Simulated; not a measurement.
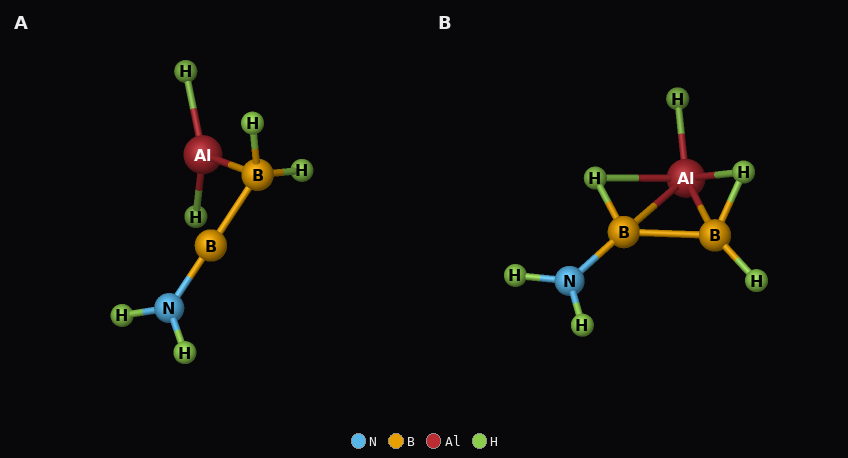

2 stationary structures of one formula. Geometries: PBE0-D4/def2-TZVP. Electronic energies: B3LYP-D4/def2-TZVPP, without zero-point energy. No frequency run is at hand to confirm each as a minimum. Each is one conformer, not always the lowest.

**Rank them by energy, lowest first.**

B is lowest; A lies 17.6 kJ/mol above it.

Of two timed runs behind this (B3LYP-D4/def2-TZVPP; inputs of 10 atoms), the shorter took 3.3 s of wall time and the longer 6 s, on 2 threads of Intel Xeon Platinum 8259CL. The hosts were shared, and the program was a development build.
